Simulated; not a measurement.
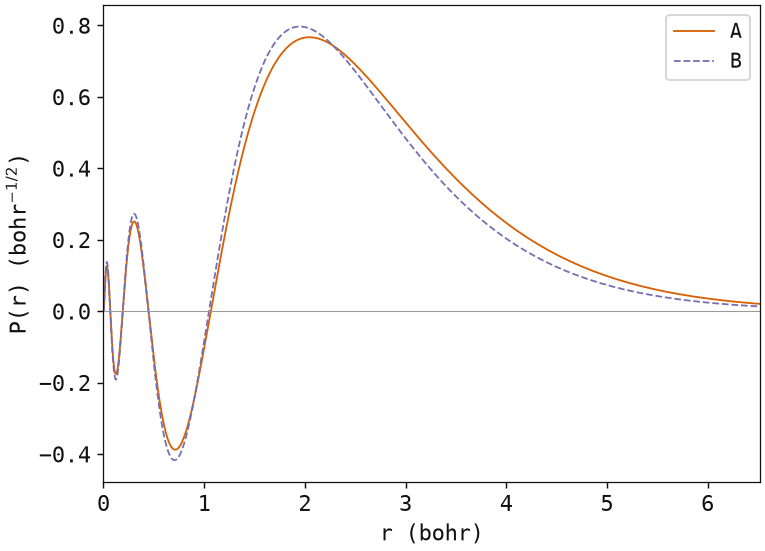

The radon ion Rn²⁺ was computed in two configurations: [Xe] 4f14 5d10 6s2 6p4 (open shells shared over both j by 2j + 1); [Xe] 4f14 5d8 6s2 6p6 (open shells shared over both j by 2j + 1). Theory: Dirac Kohn-Sham, BLYP, spin-unpolarised, spherical densities, point nucleus (computed with the in-house radial solver).

The plot shows P(r) = r R(r) of the 6p3/2 orbital in both runs (large components where relativistic).

Q: Which curve belongs to which run?

Answer: A is [Xe] 4f14 5d10 6s2 6p4 (open shells shared over both j by 2j + 1) (⟨r⟩ = 2.33 bohr, eigenvalue −23.6 eV); B is [Xe] 4f14 5d8 6s2 6p6 (open shells shared over both j by 2j + 1) (⟨r⟩ = 2.20 bohr, eigenvalue −26.3 eV). The orbital is smaller where the other electrons screen the nucleus less.

Two timed runs behind this needed 0.21 s of wall time each, on one thread (processor not recorded).
